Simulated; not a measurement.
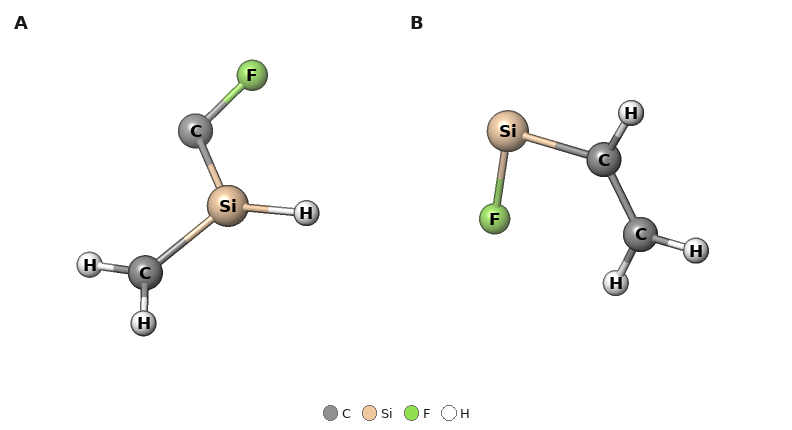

2 stationary structures of one formula. Geometries: PBE0-D4/def2-TZVP. Electronic energies: RHF-CCSD(T) (frozen core)/def2-TZVPP, without zero-point energy. No frequency run is at hand to confirm each as a minimum. Each is one conformer, not always the lowest.

**Which structure is the most stable?**

B is lowest (Cs); A lies 115.9 kcal/mol above it (Cs).

Give E(B) − E(A) in kcal/mol at these levels too: PBE0-D4/def2-TZVP; RHF-CCSD(T) (frozen core)/def2-TZVPP; PBE0-D4/def2-TZVPP; r2SCAN-D4/def2-TZVPP; ωB97M-V/def2-TZVPP; PBE-D4/def2-TZVPP; B3LYP-D4/def2-TZVPP.

```csv
level,E(B) − E(A) (kcal/mol)
PBE0-D4/def2-TZVP,−114.3
RHF-CCSD(T) (frozen core)/def2-TZVPP,−115.9
PBE0-D4/def2-TZVPP,−114.4
r2SCAN-D4/def2-TZVPP,−110.7
ωB97M-V/def2-TZVPP,−118.1
PBE-D4/def2-TZVPP,−108.2
B3LYP-D4/def2-TZVPP,−114.4
```

Run times: 14 timed runs behind this (inputs of 7 atoms) took 1.9 s to 2.3 min of wall time each (median 4.3 s), on 2 threads of Arm Neoverse V2. The hosts were shared, so the times are rough. The program was a development build.
